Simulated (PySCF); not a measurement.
## Geometry relaxation, with input and output: C$_{6}$H$_{13}$N$_{3}$Ti (part 1 of 2)

C$_{6}$H$_{13}$N$_{3}$Ti (Ti(C5H4Me)(NH2)3), SMILES C[c-]12->[Ti+]345([NH2])([NH2])([NH2])<-[cH]([cH]->3[cH]->41)[cH]->52, computed with PBE0-D3(BJ)/def2-SVP geometry optimisation, gas phase (PySCF 2.14.0).

It belongs to a series of runs on one base structure; here: ligand (all three): Cl to NH2.

Figures and captions count atoms from 1; PySCF's output counts them from 0.

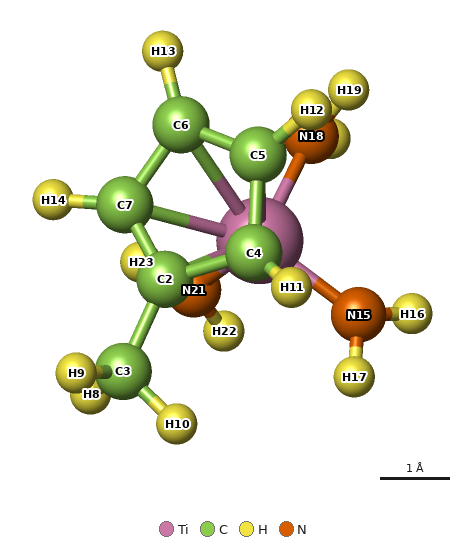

*The structure as given in the input (ball-and-stick view, seen at a tilt; atoms are numbered from 1 in the order of the input). Sticks mark near contacts.*

Input:
```
{"job": {"xc": "PBE0", "basis": "def2-SVP", "d3": "d3bj", "grid": 1, "maxiter": 40, "shake": 0.03, "kind": "geom"}, "charge": 0, "multiplicity": 1}
Ti    -0.092000     0.303230    -0.731180
C      0.293000    -0.722560     1.268010
C      0.838740    -2.095030     1.354870
C      1.123450     0.514870     1.274610
C      0.081970     1.549300     1.254920
C     -1.213420     1.025350     1.282950
C     -1.039710    -0.399990     1.276520
H      0.354010    -2.789990     0.796810
H      0.912020    -2.396840     2.482940
H      1.915010    -2.109680     1.036110
H      2.070990     0.602480     1.421880
H      0.347970     2.623320     1.420150
H     -2.216500     1.588790     1.365230
H     -1.926340    -1.100470     1.408990
N      1.464210     0.443290    -1.628170
H      1.585880     0.846670    -2.565230
H      2.197320    -0.200790    -1.461090
N     -1.104220     1.745990    -1.600740
H     -0.986660     2.680180    -1.326290
H     -1.409130     1.730500    -2.589390
N     -0.910860    -1.100610    -1.647290
H     -0.628300    -1.385610    -2.618950
H     -1.800180    -1.362730    -1.497410
```

The first line tells a small driver script what to run in PySCF; the rest is the geometry in Å.

Run on 2 CPU threads, shared host.

Command:
```bash
OMP_NUM_THREADS=2 python <driver script> task.json out
```

The program's output:
```
step   0  E = -1249.18196661  max force = 0.209965
step   1  E = -1249.24003696  max force = 0.020563
step   2  E = -1249.24441778  max force = 0.010818
step   3  E = -1249.24727373  max force = 0.005917
step   4  E = -1249.24899191  max force = 0.005589
step   5  E = -1249.24966684  max force = 0.005998
step   6  E = -1249.25043426  max force = 0.004457
step   7  E = -1249.25091131  max force = 0.004174
step   8  E = -1249.25126028  max force = 0.003032
step   9  E = -1249.25138774  max force = 0.002448
step  10  E = -1249.25144750  max force = 0.001727
step  11  E = -1249.25148181  max force = 0.000875
step  12  E = -1249.25150201  max force = 0.000601
step  13  E = -1249.25151075  max force = 0.000472
step  14  E = -1249.25151306  max force = 0.000266
optimisation converged
```

Trajectory as extended XYZ (Å, eV, eV/Å), 15 frames, from step=0 to step=14:
```
23
Properties=species:S:1:pos:R:3:forces:R:3 step=0 energy=-33991.97270
Ti   -0.0920    0.3032   -0.7312   -2.4819   1.8126  -1.1677
C     0.2930   -0.7226    1.2680    3.2630   0.8324   0.7019
C     0.8387   -2.0950    1.3549    3.3695   1.7496   3.5653
C     1.1235    0.5149    1.2746  -10.7968  -1.5734  -0.6425
C     0.0820    1.5493    1.2549    2.2877   1.2263   1.1359
C    -1.2134    1.0253    1.2830   -0.8800  -0.3580   0.4740
C    -1.0397   -0.4000    1.2765   -3.4797   0.4091   0.6696
H     0.3540   -2.7900    0.7968   -1.9847  -2.4761  -1.7869
H     0.9120   -2.3968    2.4829   -0.4034   0.1926  -1.7795
H     1.9150   -2.1097    1.0361   -0.6437   0.0398   0.0430
H     2.0710    0.6025    1.4219    6.5024   0.6284   0.5682
H     0.3480    2.6233    1.4202   -0.3563  -0.7172  -0.5942
H    -2.2165    1.5888    1.3652    1.8330  -0.9119  -0.3939
H    -1.9263   -1.1005    1.4090    1.3381   0.6252  -0.5342
N     1.4642    0.4433   -1.6282    0.9886   0.6048  -1.8489
H     1.5859    0.8467   -2.5652   -0.1581  -0.0471   0.5773
H     2.1973   -0.2008   -1.4611    1.2326  -0.7352   0.3244
N    -1.1042    1.7460   -1.6007    0.3261  -2.1348  -0.6940
H    -0.9867    2.6802   -1.3263    0.0628   1.7750   0.6338
H    -1.4091    1.7305   -2.5894    0.2336  -0.2070   0.8112
N    -0.9109   -1.1006   -1.6473    4.2923   0.2833  -2.3044
H    -0.6283   -1.3856   -2.6189   -0.2797   0.4033   1.4218
H    -1.8002   -1.3627   -1.4974   -4.2654  -1.4216   0.8198
23
Properties=species:S:1:pos:R:3:forces:R:3 step=1 energy=-33993.55288
Ti   -0.1119    0.3231   -0.7484   -0.5792   0.5500  -1.0574
C     0.2980   -0.7121    1.3069    0.6190   0.1080   0.2254
C     0.8532   -2.1002    1.3837    0.5487   0.2341   0.0999
C     1.0112    0.5245    1.2879    0.0947  -0.3889   0.5381
C     0.0871    1.6076    1.2730    0.3629  -0.7221   0.5007
C    -1.1893    1.0277    1.3085   -0.3098  -0.3353   0.1284
C    -1.0693   -0.3898    1.2974   -0.5079   0.8808   0.2554
H     0.2793   -2.8221    0.7894   -0.0929   0.0415  -0.0049
H     0.8929   -2.4341    2.4329   -0.1917  -0.0877   0.0329
H     1.9008   -2.1315    1.0435   -0.0739   0.0179  -0.1413
H     2.0832    0.6210    1.4228    0.2282  -0.0021  -0.3569
H     0.3500    2.6614    1.3738   -0.0988  -0.0488  -0.3049
H    -2.1245    1.5623    1.3618   -0.3584   0.2179  -0.2068
H    -1.9083   -1.0749    1.3798   -0.0177  -0.1770  -0.2334
N     1.5331    0.4603   -1.6689    0.0092  -0.5357   0.1117
H     1.5972    0.8852   -2.5873    0.0570   0.0966   0.0016
H     2.3231   -0.1650   -1.5091   -0.0009   0.2290  -0.0127
N    -1.0919    1.7297   -1.5651    0.3738   0.3129   0.0856
H    -1.0490    2.7145   -1.3093   -0.0931  -0.1101   0.1665
H    -1.3897    1.6701   -2.5328   -0.0997  -0.1910  -0.0683
N    -0.9260   -1.1277   -1.6640   -0.0282   0.1122   0.3126
H    -0.6166   -1.3841   -2.5932    0.0722  -0.1117  -0.0897
H    -1.8755   -1.4564   -1.5051    0.0863  -0.0905   0.0174
23
Properties=species:S:1:pos:R:3:forces:R:3 step=2 energy=-33993.67209
Ti   -0.1216    0.3298   -0.7551   -0.2335   0.3270  -0.5563
C     0.2989   -0.7025    1.3198    0.0031  -0.3202   0.0871
C     0.8729   -2.0808    1.3834   -0.0604  -0.0514  -0.1586
C     1.0234    0.5061    1.2963    0.0711   0.0974   0.4915
C     0.0878    1.5743    1.2870    0.1981   0.1742   0.2236
C    -1.2146    1.0372    1.3031    0.2460  -0.2103   0.1374
C    -1.0846   -0.3693    1.2998   -0.1048   0.0548   0.1501
H     0.2806   -2.7843    0.7746    0.0891   0.0564   0.0801
H     0.8926   -2.4431    2.4213   -0.0637  -0.0749   0.0958
H     1.9115   -2.1033    1.0230   -0.0168   0.0177  -0.0650
H     2.1123    0.5965    1.3802   -0.2448   0.0185  -0.2573
H     0.3520    2.6254    1.3541   -0.0123   0.1686  -0.2339
H    -2.1534    1.5887    1.3159    0.0555   0.0334  -0.1380
H    -1.9198   -1.0633    1.3475    0.0079  -0.1900  -0.1616
N     1.5388    0.4451   -1.6619   -0.0871  -0.4569   0.1031
H     1.6239    0.8844   -2.5719    0.0359   0.1112   0.0015
H     2.3375   -0.1652   -1.4939   -0.0059   0.1716   0.0210
N    -1.0849    1.7418   -1.5482    0.2439   0.4327  -0.0931
H    -1.0591    2.7246   -1.2795   -0.1014  -0.1685   0.0871
H    -1.3974    1.6688   -2.5118   -0.0929  -0.0964   0.0007
N    -0.9337   -1.1295   -1.6524   -0.2688   0.0049   0.2265
H    -0.6287   -1.4127   -2.5764    0.0922  -0.0880  -0.0456
H    -1.8772   -1.4790   -1.4769    0.2495  -0.0117   0.0039
23
Properties=species:S:1:pos:R:3:forces:R:3 step=3 energy=-33993.74980
Ti   -0.1294    0.3402   -0.7584   -0.1048   0.3043  -0.1019
C     0.2978   -0.7027    1.3321   -0.2812  -0.1348  -0.0288
C     0.8687   -2.0831    1.3701   -0.2674  -0.1025  -0.1291
C     1.0223    0.5054    1.3120    0.2816   0.1203   0.2416
C     0.0999    1.5822    1.2894   -0.0843   0.0667   0.0739
C    -1.2086    1.0449    1.3038    0.1352   0.0342   0.0212
C    -1.0930   -0.3605    1.3029    0.2269  -0.1921   0.0838
H     0.2638   -2.7629    0.7461    0.1080   0.0476   0.0507
H     0.8707   -2.4830    2.3977    0.0527   0.0139  -0.0017
H     1.8990   -2.1005    0.9895    0.0354  -0.0183   0.0297
H     2.1153    0.5936    1.3355   -0.2822  -0.0067  -0.1066
H     0.3603    2.6392    1.2955    0.0019   0.0317  -0.1129
H    -2.1429    1.6089    1.2743    0.1259  -0.0406  -0.0590
H    -1.9221   -1.0697    1.3059    0.0638  -0.0008  -0.0578
N     1.5408    0.4304   -1.6455   -0.1131  -0.3015  -0.0359
H     1.6504    0.8924   -2.5431    0.0033   0.0995   0.0460
H     2.3509   -0.1560   -1.4647    0.0526   0.0727   0.0712
N    -1.0802    1.7684   -1.5361    0.2148   0.1843  -0.2062
H    -1.0827    2.7451   -1.2544   -0.1004  -0.0800   0.0517
H    -1.4175    1.6784   -2.4917   -0.0722  -0.0048   0.0714
N    -0.9309   -1.1401   -1.6223   -0.2496  -0.0498  -0.0010
H    -0.6195   -1.4592   -2.5356    0.0723  -0.0332   0.0760
H    -1.8558   -1.5217   -1.4247    0.1806  -0.0100   0.0237
23
Properties=species:S:1:pos:R:3:forces:R:3 step=4 energy=-33993.79655
Ti   -0.1375    0.3557   -0.7595   -0.0836   0.2536   0.2693
C     0.2929   -0.7035    1.3373   -0.2464   0.0760  -0.0838
C     0.8481   -2.0911    1.3431   -0.2150  -0.0539  -0.0849
C     1.0240    0.5048    1.3277    0.2032   0.0309  -0.0809
C     0.1129    1.5898    1.2876   -0.1637  -0.0266  -0.0402
C    -1.1987    1.0579    1.2999    0.1158   0.0511  -0.0726
C    -1.0941   -0.3473    1.3054    0.2874  -0.2614  -0.0139
H     0.2396   -2.7480    0.7024    0.0388   0.0339  -0.0044
H     0.8422   -2.5226    2.3574    0.0864   0.0332   0.0205
H     1.8760   -2.1113    0.9559    0.0463  -0.0146   0.0675
H     2.1124    0.5883    1.2880   -0.1100  -0.0107   0.0473
H     0.3693    2.6467    1.2282    0.0498  -0.0065   0.0208
H    -2.1207    1.6318    1.2251   -0.0008  -0.0128   0.0243
H    -1.9137   -1.0642    1.2662   -0.0456   0.0418   0.0395
N     1.5417    0.4098   -1.6208   -0.0562  -0.1857  -0.1426
H     1.6723    0.9079   -2.4967    0.0101   0.0714   0.0601
H     2.3664   -0.1474   -1.4193    0.0470   0.0412   0.0738
N    -1.0700    1.8033   -1.5327    0.2373  -0.0875  -0.2140
H    -1.1125    2.7723   -1.2389   -0.0909   0.0277   0.0557
H    -1.4441    1.6973   -2.4724   -0.0784   0.0396   0.0431
N    -0.9300   -1.1538   -1.5798   -0.1413   0.0402  -0.0829
H    -0.5935   -1.5088   -2.4702    0.0579  -0.0358   0.0587
H    -1.8258   -1.5780   -1.3556    0.0519  -0.0452   0.0395
23
Properties=species:S:1:pos:R:3:forces:R:3 step=5 energy=-33993.81492
Ti   -0.1424    0.3659   -0.7602   -0.0706   0.1546   0.3084
C     0.2855   -0.7037    1.3314   -0.0527   0.0700  -0.0588
C     0.8310   -2.0945    1.3251   -0.0651  -0.0409   0.0051
C     1.0263    0.5012    1.3278    0.0222  -0.0248  -0.1807
C     0.1209    1.5910    1.2832   -0.1100  -0.0365  -0.0643
C    -1.1915    1.0640    1.2944   -0.0030   0.0510  -0.0826
C    -1.0951   -0.3432    1.3019    0.1407  -0.1467  -0.0463
H     0.2262   -2.7421    0.6747   -0.0055   0.0066  -0.0188
H     0.8274   -2.5335    2.3371    0.0415   0.0284  -0.0076
H     1.8628   -2.1166    0.9462    0.0208  -0.0031   0.0452
H     2.1105    0.5784    1.2684    0.0248  -0.0085   0.0855
H     0.3834    2.6458    1.2031    0.0373  -0.0253   0.0654
H    -2.1091    1.6431    1.2071   -0.0120  -0.0179   0.0521
H    -1.9175   -1.0574    1.2516   -0.0315   0.0740   0.0649
N     1.5421    0.3970   -1.6085   -0.0197  -0.1453  -0.1584
H     1.6915    0.9211   -2.4661    0.0115   0.0580   0.0499
H     2.3727   -0.1444   -1.3890    0.0299   0.0385   0.0639
N    -1.0593    1.8202   -1.5406    0.2185  -0.1026  -0.1940
H    -1.1232    2.7842   -1.2344   -0.0823   0.0313   0.0474
H    -1.4610    1.7131   -2.4686   -0.0699   0.0348   0.0389
N    -0.9343   -1.1577   -1.5582   -0.0651   0.1023  -0.1080
H    -0.5776   -1.5356   -2.4310    0.0420  -0.0335   0.0484
H    -1.8118   -1.6067   -1.3173   -0.0019  -0.0643   0.0446
23
Properties=species:S:1:pos:R:3:forces:R:3 step=6 energy=-33993.83580
Ti   -0.1488    0.3816   -0.7638   -0.0285  -0.0092   0.2292
C     0.2739   -0.7057    1.3166    0.1745  -0.0115  -0.0005
C     0.8041   -2.1023    1.3033    0.1256   0.0197   0.0950
C     1.0285    0.4917    1.3172   -0.1686  -0.0377  -0.2076
C     0.1317    1.5900    1.2734    0.0269  -0.0274  -0.0767
C    -1.1832    1.0743    1.2830   -0.0669  -0.0150  -0.0391
C    -1.0966   -0.3358    1.2933   -0.1143   0.0644  -0.0665
H     0.2049   -2.7408    0.6417   -0.0447  -0.0245  -0.0239
H     0.8017   -2.5419    2.3151   -0.0395  -0.0006  -0.0174
H     1.8434   -2.1303    0.9430   -0.0178   0.0128  -0.0096
H     2.1093    0.5570    1.2492    0.1505   0.0056   0.0936
H     0.4106    2.6401    1.1842    0.0040  -0.0180   0.0857
H    -2.0961    1.6593    1.1936   -0.0353  -0.0052   0.0633
H    -1.9291   -1.0370    1.2423   -0.0327   0.0401   0.0634
N     1.5436    0.3769   -1.5970   -0.0039  -0.0907  -0.1364
H     1.7211    0.9437   -2.4211    0.0176   0.0343   0.0283
H     2.3807   -0.1404   -1.3458    0.0076   0.0386   0.0377
N    -1.0385    1.8421   -1.5643    0.1637  -0.0399  -0.1197
H    -1.1344    2.7964   -1.2342   -0.0558   0.0087   0.0298
H    -1.4860    1.7387   -2.4712   -0.0532   0.0011   0.0243
N    -0.9427   -1.1572   -1.5346    0.0001   0.1573  -0.1174
H    -0.5488   -1.5676   -2.3757    0.0184  -0.0323   0.0219
H    -1.7919   -1.6433   -1.2699   -0.0279  -0.0706   0.0426
23
Properties=species:S:1:pos:R:3:forces:R:3 step=7 energy=-33993.84878
Ti   -0.1513    0.3915   -0.7699    0.0201  -0.1154   0.1016
C     0.2650   -0.7085    1.3040    0.2146  -0.0620   0.0298
C     0.7854   -2.1088    1.2965    0.1733   0.0503   0.1055
C     1.0293    0.4825    1.3024   -0.1881  -0.0390  -0.1346
C     0.1403    1.5875    1.2646    0.0954  -0.0027  -0.0634
C    -1.1777    1.0820    1.2747   -0.0915  -0.0255   0.0052
C    -1.1010   -0.3292    1.2844   -0.1962   0.1532  -0.0457
H     0.1892   -2.7444    0.6297   -0.0413  -0.0344  -0.0148
H     0.7754   -2.5428    2.3105   -0.0718  -0.0202  -0.0185
H     1.8297   -2.1425    0.9508   -0.0319   0.0122  -0.0380
H     2.1115    0.5384    1.2460    0.1357   0.0101   0.0677
H     0.4342    2.6340    1.1862   -0.0265  -0.0010   0.0647
H    -2.0891    1.6714    1.1981   -0.0236   0.0030   0.0464
H    -1.9456   -1.0165    1.2446   -0.0024   0.0081   0.0377
N     1.5456    0.3617   -1.5975   -0.0161  -0.0508  -0.0896
H     1.7433    0.9607   -2.3936    0.0174   0.0199   0.0102
H     2.3860   -0.1371   -1.3209   -0.0013   0.0324   0.0184
N    -1.0190    1.8543   -1.5894    0.0968   0.0376  -0.0485
H    -1.1394    2.7998   -1.2397   -0.0256  -0.0113   0.0151
H    -1.5017    1.7535   -2.4780   -0.0352  -0.0320   0.0136
N    -0.9489   -1.1510   -1.5303    0.0008   0.1429  -0.0998
H    -0.5262   -1.5837   -2.3456    0.0085  -0.0254   0.0017
H    -1.7779   -1.6630   -1.2494   -0.0114  -0.0501   0.0353
```

Run time: the PBE0-D3(BJ)/def2-SVP geometry optimisation behind this (23 atoms in its input) took 2.7 min (wall time) on 2 threads of AMD EPYC 9R45, with a peak memory of 1.5 GiB. The machine was shared, so the time is rough.
